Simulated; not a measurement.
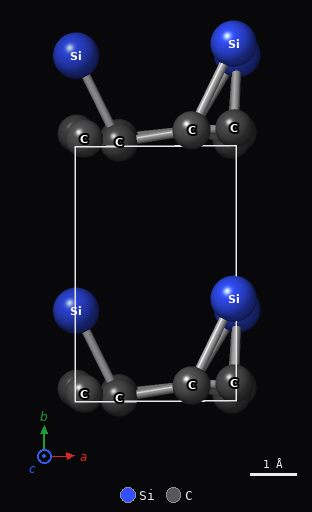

Starting structure of crystalline SiC₄ (a generated structure, set up in P1) (coarse preliminary run). Style: ball-and-stick. Shown: the cell of the calculation, repeated 1 × 2 × 1 with one cell outlined, along the c axis.

Level of theory: DFT PBE, scalar-relativistic, plane waves, PAW.

Input file:
```yaml
crystal:
  lattice:
    - [-3.5370231769, 0.0070029786, -0.0128540829]
    - [-0.0203805595, 0.0008852728, -5.5994086808]
    - [0.0140059573, -7.2474456027, 0.0011166886]
  atoms:
    - { symbol: Si, position: [-0.016811912, 0.3996859151, -0.0130735475] }
    - { symbol: Si, position: [0.0060252774, 0.3572826682, 0.5041495162] }
    - { symbol: C, position: [0.0553056754, 0.0318790602, 0.8443440951] }
    - { symbol: C, position: [-0.0297926724, 0.0233732857, 0.3358905351] }
    - { symbol: C, position: [0.2720305399, 0.033027895, 0.0179411669] }
    - { symbol: C, position: [0.2714276595, 0.0155343023, 0.495503458] }
    - { symbol: C, position: [-0.011974666, 0.0680010532, 0.6567883072] }
    - { symbol: C, position: [0.0094196507, 0.0515679854, 0.1458334133] }
    - { symbol: C, position: [0.7228337366, 0.061714204, -0.0044838034] }
    - { symbol: C, position: [0.7215367108, 0.0599336314, 0.5171068592] }
basis:
  ecutwfc: 420
kpoints:
  mp_grid: { grid: [6, 4, 4] }
hamiltonian:
  xc: pbe
scf:
  occupations: { method: gaussian, width: 0.2 }
  lower_state_search: "off"
output:
  forces: true
  stress: true
  eigenvalues: true
relax:
  adjacent_minimum: "off"
  f_tol: 0.025
  max_steps: 60
  cell: { stress_tol: 0.25 }
```

Run as
```bash
dft run input.yaml --threads 1 --pin off --max-ram 2560MiB --backend cpu --events-out ev --progress --plain --runs-dir out
```

### Where does the relaxation end?

Over 9 accepted moves (10 points after the start) the energy falls by 378 meV per atom. The largest force component goes from 9.7 to 0.016 eV/Å. Pressure: −2.70 GPa at the start and −0.08 GPa at the end. The SCF was repeated once at an unchanged geometry on a basis and grid sized afresh for the cell, which shifted the energy by 0.5 meV per atom at most. The largest move relative to the cell is that of Si1, 0.22 Å along [1 −3 1]. By element the largest moves are Si 0.22 Å, C 0.22 Å. The drawn cell changes as follows: a 3.537 → 3.546 Å (+0.2 %), b 5.599 → 5.569 Å (−0.5 %), c 7.247 → 7.087 Å (−2.2 %), α 90.0° → 90.1°, β 90.2° → 90.0°, γ 89.6° → 89.7°; the volume changes by −2.5 %. Some distances before and after: Si1–C3 2.317 → 2.061 Å, Si1–C5 2.297 → 2.056 Å, Si1–C8 2.266 → 2.061 Å, Si2–C4 2.236 → 2.061 Å. Among the angles between lasting bonds that change: C5–C3–C7 156.9° → 135.0°, C3–C5–C9 115.3° → 135.0°, C4–C10–C6 116.4° → 135.0°. The space group, which depends on the tolerance, stays P1 (No. 1). The run took 4.7 min on 1 thread of Arm Neoverse V1 (shared host), peak memory 0.42 GiB.

History of the run:

```json
{"step": "0", "E − E(0), meV/atom": "0.00", "largest force component, eV/Å": "9.6610", "pressure, GPa": "-2.70", "volume, Å³/atom": "14.353", "note": ""}
{"step": "1", "E − E(0), meV/atom": "-275.33", "largest force component, eV/Å": "4.4091", "pressure, GPa": "-3.68", "volume, Å³/atom": "14.071", "note": ""}
{"step": "2", "E − E(0), meV/atom": "-359.06", "largest force component, eV/Å": "1.7149", "pressure, GPa": "3.10", "volume, Å³/atom": "13.528", "note": ""}
{"step": "3", "E − E(0), meV/atom": "-371.36", "largest force component, eV/Å": "0.9160", "pressure, GPa": "-1.22", "volume, Å³/atom": "13.428", "note": ""}
{"step": "4", "E − E(0), meV/atom": "-377.69", "largest force component, eV/Å": "0.2974", "pressure, GPa": "-0.05", "volume, Å³/atom": "13.498", "note": ""}
{"step": "5", "E − E(0), meV/atom": "-378.60", "largest force component, eV/Å": "0.1975", "pressure, GPa": "0.04", "volume, Å³/atom": "13.609", "note": ""}
{"step": "6", "E − E(0), meV/atom": "-378.42", "largest force component, eV/Å": "0.2663", "pressure, GPa": "0.47", "volume, Å³/atom": "13.781", "note": ""}
{"step": "7", "E − E(0), meV/atom": "-378.58", "largest force component, eV/Å": "0.0377", "pressure, GPa": "0.03", "volume, Å³/atom": "13.904", "note": ""}
{"step": "8", "E − E(0), meV/atom": "-378.51", "largest force component, eV/Å": "0.0471", "pressure, GPa": "0.03", "volume, Å³/atom": "13.961", "note": ""}
{"step": "9", "E − E(0), meV/atom": "-378.51", "largest force component, eV/Å": "0.0150", "pressure, GPa": "0.00", "volume, Å³/atom": "13.995", "note": ""}
{"step": "10", "E − E(0), meV/atom": "-378.01", "largest force component, eV/Å": "0.0162", "pressure, GPa": "-0.08", "volume, Å³/atom": "13.995", "note": "same geometry, new basis"}
```

The structure at the end:

```
CELL_PARAMETERS angstrom
-3.54574 0.00000 -0.00794
-0.01275 0.00614 -5.56924
-0.00002 -7.08720 0.00796
ATOMIC_POSITIONS crystal
Si 0.99835 0.36459 0.00043
Si 0.99803 0.36456 0.50050
C 0.00046 0.04614 0.85170
C 0.00048 0.04613 0.35173
C 0.29641 0.04708 0.99988
C 0.29645 0.04700 0.49989
C 0.00045 0.04612 0.64804
C 0.00045 0.04620 0.14807
C 0.70453 0.04709 0.99989
C 0.70438 0.04709 0.49988
```

After the run, drawn alike:

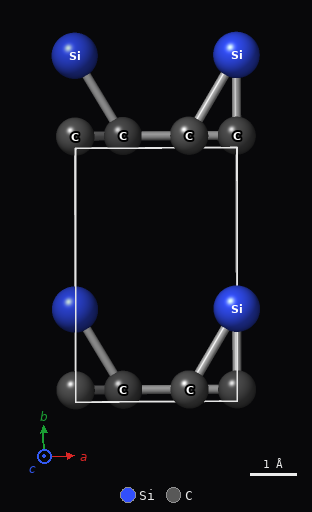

Limits of the set-up: without a dispersion correction the spacing of layers or molecules that only dispersion holds together is unreliable.
